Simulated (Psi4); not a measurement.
# Excited-state calculation, with input and output: SiH5 (charge −1)

System: SiH5, charge −1, SMILES [H][Si-]([H])([H])([H])[H].
Method: TDDFT (SVWN-RPA)/6-31G**, RKS (Psi4 1.11).

The geometry was optimised with SVWN-RPA/6-31G**.

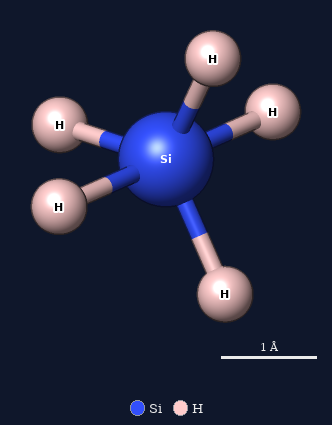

*The structure as given in the input (ball-and-stick view, seen at a tilt).*

Bond lengths as drawn: H–Si 1.55 to 1.62 Å.

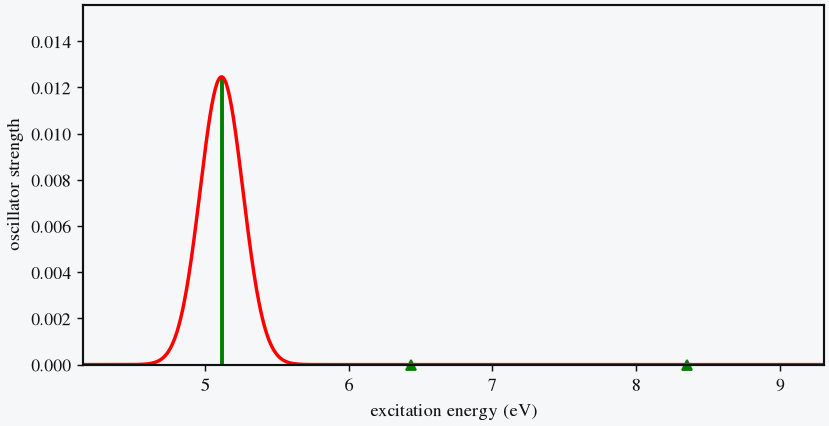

*Computed excitations as sticks (degenerate states added up, dark ones marked on the axis), with a Gaussian envelope of 0.35 eV full width at half maximum, scaled to the tallest.*

Of the 4 states the lowest lies at 5.11 eV (f = 0.012); the strongest line is at 5.12 eV, or 242 nm (f = 0.012).

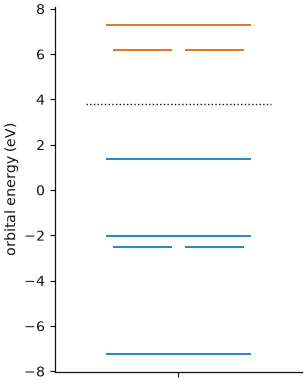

*Orbital energies near the frontier; the dotted line parts filled from empty levels, and levels within 0.02 eV of each other stand side by side.*

Highest filled 1.37 eV, lowest empty 6.20 eV, 4.83 eV apart.

These pictures come from the run below.

Input (calc.py):
```python
import psi4

psi4.set_memory(1600000000)
psi4.set_num_threads(1)
psi4.core.set_output_file('output.dat', False)

with open('h5si.xyz') as f:
    atoms = ''.join(f.readlines()[2:])
m = psi4.geometry('-1 1\n' + atoms + 'symmetry c1')

psi4.set_options({
    'basis': '6-31G**',
    'save_jk': True,
})

from psi4.driver.procrouting.response.scf_response import tdscf_excitations
E, wfn = psi4.energy("svwn", molecule=m, return_wfn=True)
states = tdscf_excitations(wfn, states=4, tda=False)
for k, s in enumerate(states, 1):
    print(f"root {k}: {s['EXCITATION ENERGY'] * 27.211386:.4f} eV  f = {s['OSCILLATOR STRENGTH (LEN)']:.4f}  {s['SYMMETRY']}")
print(f'svwn energy: {E:.10f} Eh')
```

File h5si.xyz:
```
6
H5Si
Si    -0.000185     0.000201     0.001197
H     -0.020549    -0.007628     1.625349
H      0.020570     0.008291    -1.622892
H      1.551604     0.012739     0.020923
H     -0.788039     1.337232    -0.002205
H     -0.764869    -1.350051    -0.015078
```

Launch command:
```bash
python calc.py
```

What the program printed:
```
=> Loading Basis Set <=

    Name: 6-31G**
    Role: ORBITAL
    Keyword: BASIS

         ---------------------------------------------------------
                                   SCF
                              RKS Reference
                        1 Threads,   1525 MiB Core
         ---------------------------------------------------------

  ==> Geometry <==

    Molecular point group: c1
    Full point group: C1

    Geometry (in Angstrom), charge = -1, multiplicity = 1:

       Center              X                  Y                   Z               Mass
    ------------   -----------------  -----------------  -----------------  -----------------
         SI           0.000010928059     0.000012881679    -0.000003418834    27.976926534650
         H           -0.020353071941    -0.007816118321     1.624148581166     1.007825032230
         H            0.020765928059     0.008102881679    -1.624092418834     1.007825032230
         H            1.551799928059     0.012550881679     0.019722581166     1.007825032230
         H           -0.787843071941     1.337043881679    -0.003405418834     1.007825032230
         H           -0.764673071941    -1.350239118321    -0.016278418834     1.007825032230

  Running in c1 symmetry.

  Rotational constants: A =      2.31507  B =      1.88212  C =      1.88131 [cm^-1]
  Rotational constants: A =  69404.01534  B =  56424.61120  C =  56400.28060 [MHz]
  Nuclear repulsion =   25.610547452428484

  Charge       = -1
  Multiplicity = 1
  Electrons    = 20
  Nalpha       = 10
  Nbeta        = 10

  ==> Algorithm <==

  SCF Algorithm Type is DF.
  DIIS enabled.
  MOM disabled.
  Fractional occupation disabled.
  Guess Type is SAD.
  Energy threshold   = 1.00e-06
  Density threshold  = 1.00e-06
  Integral threshold = 1.00e-12

  ==> Primary Basis <==

  Basis Set: 6-31G**
    Blend: 6-31G**
    Number of shells: 23
    Number of basis functions: 44
    Number of Cartesian functions: 44
    Spherical Harmonics?: false
    Max angular momentum: 2

  ==> DFT Potential <==

   => LibXC <=

    Version 7.1.2

   => Composite Functional: SVWN <=

    Slater exchange
    Vosko, Wilk & Nusair (VWN5_RPA)

    Deriv               =              1
    GGA                 =          FALSE
    Meta                =          FALSE

    Exchange Hybrid     =          FALSE
    MP2 Hybrid          =          FALSE

   => Exchange Functionals <=

    1.0000         XC_LDA_X

   => Correlation Functionals <=

    1.0000   XC_LDA_C_VWN_RPA

   => LibXC Density Thresholds  <==

    XC_LDA_C_VWN_RPA:  1.00E-15
    XC_LDA_X:  1.00E-15

   => Molecular Quadrature <=

    Radial Scheme          =       TREUTLER
    Pruning Scheme         =           NONE
    Nuclear Scheme         =       TREUTLER

    Blocking Scheme        =         OCTREE
    BS radius alpha        =              1
    Pruning alpha          =              1
    Radial Points          =             75
    Spherical Points       =            302
    Total Points           =         131244
    Total Blocks           =           1050
    Max Points             =            255
    Max Functions          =             44
    Weights Tolerance      =       1.00E-15

   => Loading Basis Set <=

    Name: (6-31G** AUX)
    Role: JKFIT
    Keyword: DF_BASIS_SCF

  ==> Integral Setup <==

  DFHelper Memory: AOs need 0.005 GiB; user supplied 1.079 GiB.
  SCF_SUBTYPE=INCORE selected. In-core MEM_DF algorithm will be used.
  Using in-core AOs.

  ==> MemDFJK: Density-Fitted J/K Matrices <==

    J tasked:                   Yes
    K tasked:                    No
    wK tasked:                   No
    Memory [MiB]:              1105
    Algorithm:                 Core
    Schwarz Cutoff:           1E-12
    Mask sparsity (%):       0.0000
    Fitting Condition:        1E-10

   => Auxiliary Basis Set <=

  Basis Set: (6-31G** AUX)
    Blend: CC-PVDZ-JKFIT
    Number of shells: 81
    Number of basis functions: 255
    Number of Cartesian functions: 255
    Spherical Harmonics?: false
    Max angular momentum: 3

  Cached 100.0% of DFT collocation blocks in 0.038 [GiB].

  Minimum eigenvalue in the overlap matrix is 8.8521437286E-03.
  Reciprocal condition number of the overlap matrix is 1.7194343509E-03.
    Using symmetric orthogonalization.

  ==> Pre-Iterations <==

  SCF Guess: Superposition of Atomic Densities via on-the-fly atomic UHF (no occupation information).

   -------------------------
    Irrep   Nso     Nmo
   -------------------------
     A         44      44
   -------------------------
    Total      44      44
   -------------------------

  ==> Iterations <==

                           Total Energy        Delta E     RMS |[F,P]|

   @DF-RKS iter SAD:  -291.21281557580551   -2.91213e+02   0.00000e+00
   @DF-RKS iter   1:  -291.42291696602587   -2.10101e-01   9.26559e-03 ADIIS/DIIS
   @DF-RKS iter   2:  -291.42676433188075   -3.84737e-03   9.58585e-03 ADIIS/DIIS
   @DF-RKS iter   3:  -291.57383761955469   -1.47073e-01   4.72037e-04 ADIIS/DIIS
   @DF-RKS iter   4:  -291.57414595651130   -3.08337e-04   3.25042e-05 DIIS
   @DF-RKS iter   5:  -291.57414747271486   -1.51620e-06   9.66498e-07 DIIS
   @DF-RKS iter   6:  -291.57414747401140   -1.29654e-09   1.73367e-07 DIIS
  Energy and wave function converged.

  ==> Post-Iterations <==

   Electrons on quadrature grid:
      Ntotal   =   19.9999976604 ; deviation = -2.340e-06

    Orbital Energies [Eh]
    ---------------------

    Doubly Occupied:

       1A    -64.914841     2A     -4.803929     3A     -3.245944
       4A     -3.245939     5A     -3.243035     6A     -0.266057
       7A     -0.092652     8A     -0.092617     9A     -0.074725
      10A      0.050384

    Virtual:

      11A      0.227753    12A      0.227905    13A      0.267786
      14A      0.351659    15A      0.387412    16A      0.387422
      17A      0.404999    18A      0.426505    19A      0.736803
      20A      0.736811    21A      0.758436    22A      0.832673
      23A      0.832766    24A      1.145072    25A      1.205271
      26A      1.205543    27A      1.240681    28A      1.317329
      29A      2.148182    30A      2.182363    31A      2.182406
      32A      2.220524    33A      2.220593    34A      2.232658
      35A      2.348101    36A      2.348246    37A      2.379816
      38A      2.379880    39A      2.521907    40A      2.679849
      41A      2.849643    42A      2.849961    43A      2.858206
      44A      3.321558

    Final Occupation by Irrep:
              A
    DOCC [    10 ]
    NA   [    10 ]
    NB   [    10 ]

  @DF-RKS Final Energy:  -291.57414747401140

   => Energetics <=

    Nuclear Repulsion Energy =             25.6105474524284844
    One-Electron Energy =                -459.4061343134022195
    Two-Electron Energy =                 164.2634775902441220
    DFT Exchange-Correlation Energy =     -22.0420382032817912
    Empirical Dispersion Energy =           0.0000000000000000
    VV10 Nonlocal Energy =                  0.0000000000000000
    Total Energy =                       -291.5741474740113972

Computation Completed

Properties will be evaluated at   0.000000,   0.000000,   0.000000 [a0]

Properties computed using the SCF density matrix

 Multipole Moments:

 ------------------------------------------------------------------------------------
     Multipole            Electronic (a.u.)      Nuclear  (a.u.)        Total (a.u.)
 ------------------------------------------------------------------------------------

 L = 1.  Multiply by 2.5417464519 to convert [e a0] to [Debye]
 Dipole X            :          0.0001519           -0.0002842           -0.0001323
 Dipole Y            :          0.0003070           -0.0003350           -0.0000280
 Dipole Z            :         -0.0002131            0.0000889           -0.0001242
 Magnitude           :                                                    0.0001836

 ------------------------------------------------------------------------------------

	total time  =          2 seconds =       0.03 minutes

******************************************************************************************
**********                               WARNING                                **********
**********       The names of excited state variables changed between 1.5       **********
**********     and 1.6. For a quick solution, remove the symmetry specifier     **********
**********   from the variable name. For full details, see 'Notes on Psivars'   **********
**********                        in the documentation.                         **********
******************************************************************************************

         ---------------------------------------------------------
                         TDSCF excitation energies
         ---------------------------------------------------------

  ==> Options <==

     Residual threshold  : 1.0000e-04
     Initial guess       : denominators
     Reference           : RHF
     Solver type         : RPA (Hamiltonian)

  ==> Requested Excitations <==

      4 singlet states with A symmetry

  ==> Seeking the lowest 4 singlet states with A symmetry

                        Generalized Hamiltonian Solver

  ==> Options <==

    Max number of iterations        = 60
    Eigenvector tolerance           = 1.0000e-04
    Max number of expansion vectors = 800

  => Iterations <=
                              Max[D[value]]     Max[|R|]   # vectors
  HamiltonianSolver iter   1:   3.07665e-01  1.08505e-01     16
  HamiltonianSolver iter   2:   7.02875e-03  4.25613e-02     20
  HamiltonianSolver iter   3:   3.49661e-04  1.40537e-02     28
  HamiltonianSolver iter   4:   3.63506e-05  3.98833e-03     36
  HamiltonianSolver iter   5:   2.17028e-06  1.02831e-03     44
  HamiltonianSolver iter   6:   1.45483e-07  1.90020e-04     48
  HamiltonianSolver iter   7:   4.03637e-09  6.93380e-05     52      Converged

******************************************************************************************
**********                               WARNING                                **********
**********  Length-gauge rotatory strengths are **NOT** gauge-origin invariant  **********
******************************************************************************************

                                    Excitation Energy         Total Energy        Oscillator Strength             Rotatory Strength
     #   Sym: GS->ES (Trans)        au              eV              au          au (length)    au (velocity)    au (length)    au (velocity)
    ---- -------------------- --------------- --------------- --------------- --------------- --------------- --------------- ---------------
     1        A->A (1 A)       0.18794         5.11417        -291.38621       0.0124          0.0305         -0.0000         -0.0000
     2        A->A (1 A)       0.18810         5.11847        -291.38605       0.0125          0.0305          0.0000          0.0000
     3        A->A (1 A)       0.23640         6.43280        -291.33775       0.0000          0.0000          0.0000          0.0000
     4        A->A (1 A)       0.30686         8.35000        -291.26729       0.0000          0.0000         -0.0000         -0.0000

Contributing excitations and de-excitations
Only contributions with abs(coeff) > 1.00e-01 will be printed:

Excited State    1 (1 A):   0.18794 au   242.43 nm f = 0.0124
  Sums of squares: Xssq =  1.002300e+00; Yssq =  2.299588e-03; Xssq - Yssq =  1.000000e+00
     10a  ->  11a     0.994624 (98.928%)

Excited State    2 (1 A):   0.18810 au   242.23 nm f = 0.0125
  Sums of squares: Xssq =  1.002299e+00; Yssq =  2.299286e-03; Xssq - Yssq =  1.000000e+00
     10a  ->  12a    -0.994604 (98.924%)

Excited State    3 (1 A):   0.23640 au   192.74 nm f = 0.0000
  Sums of squares: Xssq =  1.003692e+00; Yssq =  3.692265e-03; Xssq - Yssq =  1.000000e+00
     10a  ->  13a    -0.984612 (96.946%)

Excited State    4 (1 A):   0.30686 au   148.48 nm f = 0.0000
  Sums of squares: Xssq =  1.000206e+00; Yssq =  2.059938e-04; Xssq - Yssq =  1.000000e+00
      9a  ->  11a    -0.999574 (99.915%)

******************************************************************************************
**********                               WARNING                                **********
**********       The names of excited state variables changed between 1.5       **********
**********     and 1.6. For a quick solution, remove the symmetry specifier     **********
**********   from the variable name. For full details, see 'Notes on Psivars'   **********
**********                        in the documentation.                         **********
******************************************************************************************
```

Summary:

- outcome: converged
- total energy: −291.574147 hartree
- basis functions: 44
- HOMO: 1.37 eV
- LUMO: 6.20 eV
- lowest excitation: 5.11 eV
- hardware: 1 thread of Intel Xeon (Sapphire Rapids), 64 GiB of memory available, shared host
- wall time: 6.3 s
- peak memory: 0.25 GiB

Also noted for this run: unbound anion.
